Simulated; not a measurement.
## LuAs: single-point calculation

The run: single-point calculation of LuAs (Fm-3m, 2 atoms in the cell). Method and program: independent-particle optics of r2SCAN bands, plane waves, PAW, no spin polarisation.

The structure was built on a prototype by a generator. The geometry comes from this level: r2SCAN. Figures and captions count atoms from 1; the log counts them from 0 in places.

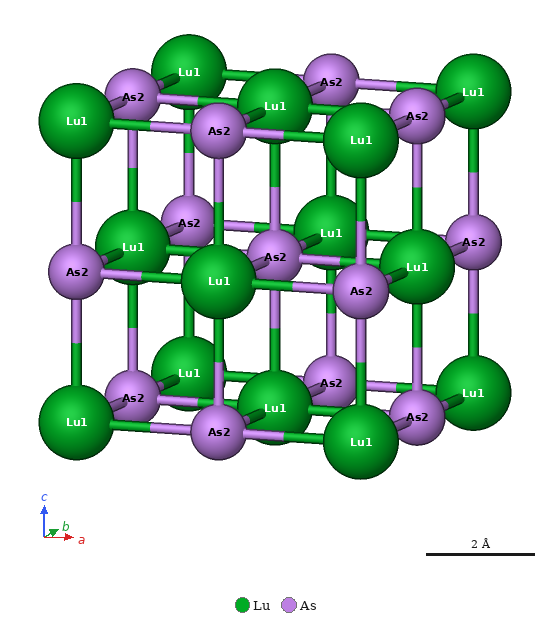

Figure 1. The structure (ball-and-stick view of the cell 4 times as large as that of the calculation, set on its symmetry axes, seen slightly off an axis; atoms are numbered from 1 in the order of the input). An atom can appear more than once, as a periodic image. Near neighbours in the periodic cell (some may lie outside the picture): Lu has 6 As at 2.84 Å; As has 6 Lu at 2.84 Å.

The input:
```yaml
crystal:
  lattice:
    - [0.0, 2.8392850282, 2.8392850282]
    - [2.8392850282, 0.0, 2.8392850282]
    - [2.8392850282, 2.8392850282, 0.0]
  atoms:
    - { symbol: Lu, position: [0.0, 0.0, 0.0] }
    - { symbol: As, position: [0.5, 0.5, 0.5] }
kpoints:
  mp_grid: { grid: [6, 6, 6] }
hamiltonian:
  xc: r2scan
scf:
  occupations: { method: fermi_dirac, width: 0.02 }
output:
  optics:
    e_range: [0, 12]
    de: 0.05
    sigma: 0.1
    bands: { spectra_wanted_up_to: 12 }
```

Run as:
```bash
dft run input.yaml --threads 4 --pin off --max-ram 3686MiB --backend cpu --events-out ev --progress --plain --runs-dir out
```

What the program printed:
```
Engine: dft, aarch64-unknown-linux-gnu
Pseudopotentials: kind: paw
Pseudopotential: Lu, paw, valence charge 25, recommended cutoff 500 eV (meta_gga), Lu.paw
Pseudopotential: As, paw, valence charge 15, recommended cutoff 500 eV (meta_gga), As.paw
Functional definition: r2SCAN
  parameter k0 = 0.174
  parameter k1 = 0.065
  parameter a1 = 4.9479
  exchange = r2scan_x(k0 = k0, k1 = k1, a1 = a1)
  correlation = r2scan_c
Crystal: 2 atoms, lattice volume = 45.778 Å³
Basis set: ecut = 500 eV, 1211 PW (Γ), exchange–correlation on 120×120×120 points (64 copies of the dense FFT grid, shifted against one another)
Bands: 24, of which v1, the nominal top of the filled ones, is band 20 counted from 1 (19 counted from 0)
Symmetry: 48 space group operations
Space group: Fm-3m (ITA 225), of the structure as read, at distance tolerance 3.6e-5 Å
k-points: 16 of 216
Non-local potential: Lu, projectors of the file, l = 0: 3, l = 1: 2, l = 2: 2, l = 3: 3
Non-local potential: As, projectors of the file, l = 0: 2, l = 1: 2, l = 2: 3, l = 3: 1
PAW form: soft (Blöchl's): semilocal exchange-correlation on the pseudo side does not see the compensation charge
PAW frozen core: Lu, regenerated for the run's functional (the file was generated under x = pbe(κ = 0.804, μ = 0.2195149727645171), c = pbe(β = 0.06672455060314922))
PAW frozen core: As, regenerated for the run's functional (the file was generated under x = pbe(κ = 0.804, μ = 0.2195149727645171), c = pbe(β = 0.06672455060314922))
PAW one-centre angular grid: Lu, 974 points (default); XC on 160 Gauss nodes
PAW one-centre angular grid: As, 590 points (default); XC on 160 Gauss nodes
Initial density: superposition of atomic densities (neutral atoms: chi_scale 0, normalization atom), corrected by the library's trained network
Initial wavefunctions: pseudopotential atomic-orbital guess
Functional: x = r2scan, c = r2scan; τ floored in thin density (d = 2e-4 eV/Å³)
SCF iter   1: F=—  HF=-19611.685824 eV  |F-HF|=—  |Δ(HF+E_count)|=         —  Δρ=9.12e-3  dr2=4.00e-2  dr2_τ=1.77e-2  ethr=1.77e-3  ⟨swp⟩=5.1  Hψ=1856  notcnv=0
preconditioner: auto → none  [insulator: Δε(μ)=0.397 eV  Ē_g=13.886 eV  σ=0.020 eV  W_gap=1.00  n_scr=14 (ndim 8)  ℏωp=29.0 eV  f_vac=0.000  D(μ)=0.00/eV (n_scr^D=0)  ε∞_Penn≈5.4]
SCF iter   2: F=—  HF=-19611.697137 eV  |F-HF|=—  |Δ(HF+E_count)|=   1.13e-2  Δρ=6.86e-3  dr2=1.29e-2  dr2_τ=3.20e-3  ethr=1.00e-4  ⟨swp⟩=3.9  Hψ=1308  notcnv=0  defer=1
SCF iter   3: F=—  HF=-19611.683715 eV  |F-HF|=—  |Δ(HF+E_count)|=   1.34e-2  Δρ=2.50e-3  dr2=1.31e-3  dr2_τ=2.08e-4  ethr=3.22e-5  ⟨swp⟩=3.8  Hψ=1146  notcnv=0  defer=1
SCF iter   4: F=—  HF=-19611.683935 eV  |F-HF|=—  |Δ(HF+E_count)|=   2.20e-4  Δρ=1.18e-3  dr2=2.36e-4  dr2_τ=2.54e-5  ethr=3.28e-6  ⟨swp⟩=2.1  Hψ=748  notcnv=0  defer=1
SCF iter   5: F=—  HF=-19611.684043 eV  |F-HF|=—  |Δ(HF+E_count)|=   1.07e-4  Δρ=1.36e-4  dr2=3.57e-6  dr2_τ=2.11e-7  ethr=5.89e-7  ⟨swp⟩=2.0  Hψ=577  notcnv=0  defer=1
SCF iter   6: F=—  HF=-19611.684044 eV  |F-HF|=—  |Δ(HF+E_count)|=   9.24e-7  Δρ=2.32e-5  dr2=8.80e-8  dr2_τ=2.24e-8  ethr=8.94e-9  ⟨swp⟩=2.8  Hψ=806  notcnv=0  defer=1
SCF iter   7: F=—  HF=-19611.684044 eV  |F-HF|=—  |Δ(HF+E_count)|=   1.15e-7  Δρ=4.43e-6  dr2=4.59e-9  dr2_τ=1.09e-9  ethr=2.20e-10  ⟨swp⟩=2.1  Hψ=707  notcnv=0  defer=1
SCF iter   8: F=—  HF=-19611.684044 eV  |F-HF|=—  |Δ(HF+E_count)|=  2.15e-10  Δρ=5.28e-7  dr2=1.39e-10  dr2_τ=1.89e-11  ethr=1.15e-11  ⟨swp⟩=2.4  Hψ=754  notcnv=0  defer=1
SCF iter   9: F=—  HF=-19611.684044 eV  |F-HF|=—  |Δ(HF+E_count)|=  4.37e-11  Δρ=1.33e-7  dr2=4.34e-12  dr2_τ=9.67e-13  ethr=1.00e-12  ⟨swp⟩=4.9  Hψ=1376  notcnv=0
SCF iter  10: F=-19611.684044 eV  HF=-19611.684044 eV  |F-HF|=1.09e-11  |Δ(HF+E_count)|=  3.64e-12  Δρ=1.96e-8  dr2=1.14e-13  dr2_τ=2.63e-14  ethr=1.00e-12  ⟨swp⟩=3.2  Hψ=1050  notcnv=0
SCF 1 converged in 10 iterations: F = -19611.684044 eV  dr2 = 1.14e-13
  greatest PAW one-centre occupation: 0.999 electrons in one spin orbital (limit 2), on the As atom at site 1 (counted from 0), in its partial waves of l = 2
```

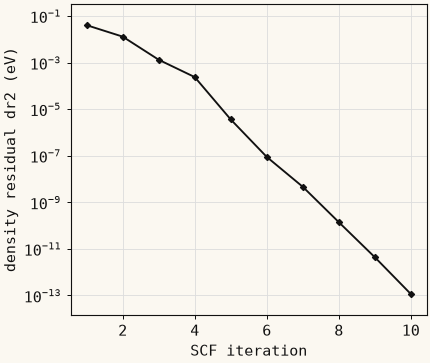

Figure 2. Convergence of the self-consistent field: density residual dr2 against the SCF iteration. The residual falls at every step.

```
NSCF: frozen V_eff on 16 k-points
Optics k sum: 0 of 16 k-points
Optics k sum: 1 of 16 k-points
Optics k sum: 2 of 16 k-points
Optics k sum: 3 of 16 k-points
Optics k sum: 4 of 16 k-points
Optics k sum: 5 of 16 k-points
Optics k sum: 6 of 16 k-points
Optics k sum: 7 of 16 k-points
Optics k sum: 8 of 16 k-points
Optics k sum: 9 of 16 k-points
Optics k sum: 10 of 16 k-points
Optics k sum: 11 of 16 k-points
Optics k sum: 12 of 16 k-points
Optics k sum: 13 of 16 k-points
Optics k sum: 14 of 16 k-points
Optics k sum: 15 of 16 k-points
Optics k sum: 16 of 16 k-points
Optics k sum: 0 of 16 k-points
Optics k sum: 1 of 16 k-points
Optics k sum: 2 of 16 k-points
Optics k sum: 3 of 16 k-points
Optics k sum: 4 of 16 k-points
Optics k sum: 5 of 16 k-points
Optics k sum: 6 of 16 k-points
Optics k sum: 7 of 16 k-points
Optics k sum: 8 of 16 k-points
Optics k sum: 9 of 16 k-points
Optics k sum: 10 of 16 k-points
Optics k sum: 11 of 16 k-points
Optics k sum: 12 of 16 k-points
Optics k sum: 13 of 16 k-points
Optics k sum: 14 of 16 k-points
Optics k sum: 15 of 16 k-points
Optics k sum: 16 of 16 k-points
Optics k sum: 0 of 16 k-points
Optics k sum: 1 of 16 k-points
Optics k sum: 2 of 16 k-points
Optics k sum: 3 of 16 k-points
Optics k sum: 4 of 16 k-points
Optics k sum: 5 of 16 k-points
Optics k sum: 6 of 16 k-points
Optics k sum: 7 of 16 k-points
Optics k sum: 8 of 16 k-points
Optics k sum: 9 of 16 k-points
Optics k sum: 10 of 16 k-points
Optics k sum: 11 of 16 k-points
Optics k sum: 12 of 16 k-points
Optics k sum: 13 of 16 k-points
Optics k sum: 14 of 16 k-points
Optics k sum: 15 of 16 k-points
Optics k sum: 16 of 16 k-points
Optics k sum: 0 of 16 k-points
Optics k sum: 1 of 16 k-points
Optics k sum: 2 of 16 k-points
Optics k sum: 3 of 16 k-points
Optics k sum: 4 of 16 k-points
Optics k sum: 5 of 16 k-points
Optics k sum: 6 of 16 k-points
Optics k sum: 7 of 16 k-points
Optics k sum: 8 of 16 k-points
Optics k sum: 9 of 16 k-points
Optics k sum: 10 of 16 k-points
Optics k sum: 11 of 16 k-points
Optics k sum: 12 of 16 k-points
Optics k sum: 13 of 16 k-points
Optics k sum: 14 of 16 k-points
Optics k sum: 15 of 16 k-points
Optics k sum: 16 of 16 k-points
Optics k sum: 0 of 16 k-points
Optics k sum: 1 of 16 k-points
Optics k sum: 2 of 16 k-points
Optics k sum: 3 of 16 k-points
Optics k sum: 4 of 16 k-points
Optics k sum: 5 of 16 k-points
Optics k sum: 6 of 16 k-points
Optics k sum: 7 of 16 k-points
Optics k sum: 8 of 16 k-points
Optics k sum: 9 of 16 k-points
Optics k sum: 10 of 16 k-points
Optics k sum: 11 of 16 k-points
Optics k sum: 12 of 16 k-points
Optics k sum: 13 of 16 k-points
Optics k sum: 14 of 16 k-points
Optics k sum: 15 of 16 k-points
Optics k sum: 16 of 16 k-points
output.optics: what the bands over the 36 summed would add to eps1, eps2 and the energy-loss function is held between a lower and an upper bound (8 Lanczos steps). eps1, eps2 and their loss function (loss_summed_bands) are given on every row as the summed bands alone make them. Along an axis, on a row where the two bounds hold the loss function to about 1 % of the greater of itself and 0.5 % of |1/eps|, its cell (loss_completed) is given, with the completed eps1 and eps2 that it is formed of (a cell that is left empty reads nan in the table and null in the record). The two bounds hold it so along every axis on all 240 rows up to 12.000 eV. The run works to bound the rows up to 12.000 eV and no higher ones: a peak of the loss function over that energy may be left empty with no warning. To have the run work for it, set output.optics.bands.spectra_wanted_up_to to a higher energy. perfect_screening_sum, loss_f_sum_n_eff and, beside carriers, perfect_screening_limit are those of loss_summed_bands: over the bounded function the two sums would run over rows that are not all bounded, and lack what the bands left out lay past the top of the energy grid. Bounded is said of the bands left out alone, which are those that the basis at basis.ecutwfc holds: it says nothing of that cutoff, of the k-point mesh, of what the sum inside its cells errs by (eps2_relative_error), of the factors of all_electron_strengths, nor of how far the SCF is converged. The bands left out are taken at the k-points, and what their mean over the points' cells stands off that by is in neither bound: the run's estimate of it, which the test of a row counts in, is 0.04 % of |eps| at the most among the values given; where the mean stood off by over 0.5 % the points' spread read 0.1 to 3 times that
SCF converged after 10 iterations
Free energy (F): -19611.684044 eV
Harris-Foulkes:  -19611.684044 eV  (|F-HF|=1.09e-11)
Internal energy: -19611.684043 eV  (E = F + TS)
E sigma→0 (E₀):  -19611.684043 eV
Entropy (-TS):   -0.000001 eV (-0.000 meV/atom)
Fermi energy:    13.311096 eV
--- Per-component energies (eV) ---
  E_band       = -203.603007
  E_kinetic    = 524.361043
  E_local      = -8218.652381  (includes V_loc(G=0)·N_el)
  E_nonlocal   = -100.944514
  E_hartree    = 3683.275492
  E_xc         = -290.762786
  E_vxc        = -378.842251  (∫ρ·V_xc dr)
  E_paw        = -9230.782228  (= ΣΔE_a)
  E_vpaw       = 583.801623  (= ΣTr[D̂ρ^β])
  E_aug_tail   = 0.000006  (compensation charges beyond the density's cutoff)
  E_vtau       = 20.122456  (kinetic-family band-sum trace: ∫τ·v_τ [+ j·A + Jᵃ·Aᵃ] dr)
  E_ewald      = -5977.398791
  E_core_change = -0.779885  (= ΣΔE_core)
  E_smearing   = -0.000001  (= −TS)
  E_closure    = -0.000000  (closes the sum)
  Σ components = -19611.684044   (vs F -19611.684044, Δ=0.00e0)
--- Band table (eV; the first three rows and the last of 16) ---
  k-point 0: bands = ["-44.3889", "-21.7460", "-21.7460", "-21.7287", "-21.7287", "-21.7287", "-14.3847", "-14.3847", "-14.3847", "1.3276", "8.4090", "8.4090", "8.4090", "8.4563", "8.4984", "8.4984", "8.4984", "13.9380", "13.9380", "13.9380", "15.1788", "15.1788", "15.1788", "16.0070"]
  k-point 1: bands = ["-44.3879", "-21.7467", "-21.7467", "-21.7287", "-21.7284", "-21.7284", "-14.4195", "-14.3861", "-14.3861", "1.6738", "8.3994", "8.4239", "8.4239", "8.4611", "8.4903", "8.4903", "8.4988", "11.7970", "12.7313", "12.7313", "15.6884", "15.7198", "15.7198", "17.6790"]
  k-point 2: bands = ["-44.3860", "-21.7479", "-21.7479", "-21.7285", "-21.7279", "-21.7279", "-14.4879", "-14.3890", "-14.3890", "2.5187", "8.3689", "8.4594", "8.4594", "8.4709", "8.4766", "8.4766", "8.4995", "9.4112", "11.5697", "11.5697", "16.3156", "16.9222", "16.9222", "20.0760"]
  k-point 15: bands = ["-44.3839", "-21.7467", "-21.7453", "-21.7287", "-21.7273", "-21.7265", "-14.4803", "-14.4471", "-14.4300", "2.8888", "8.4324", "8.4436", "8.4666", "8.4774", "8.4800", "8.4864", "8.4923", "10.1446", "10.9386", "11.0026", "15.3325", "17.0910", "17.9474", "18.8627"]
```

Results in brief:

```json
{"quantity": "outcome", "value": "converged"}
{"quantity": "space group (tolerance 0.01 Å)", "value": "Fm-3m (225)"}
{"quantity": "electrons treated", "value": "40"}
{"quantity": "free energy", "value": "−19611.6840 eV"}
{"quantity": "Fermi energy", "value": "13.311 eV"}
{"quantity": "band gap", "value": "none (metallic)"}
{"quantity": "hardware", "value": "4 threads of Arm Neoverse V2, 24 GiB of memory available, shared host"}
{"quantity": "wall time", "value": "13 s (CPU time 47 s)"}
{"quantity": "peak memory", "value": "1 GiB"}
```

Remarks:

The program warns: the optical spectrum is taken on partly filled bands.
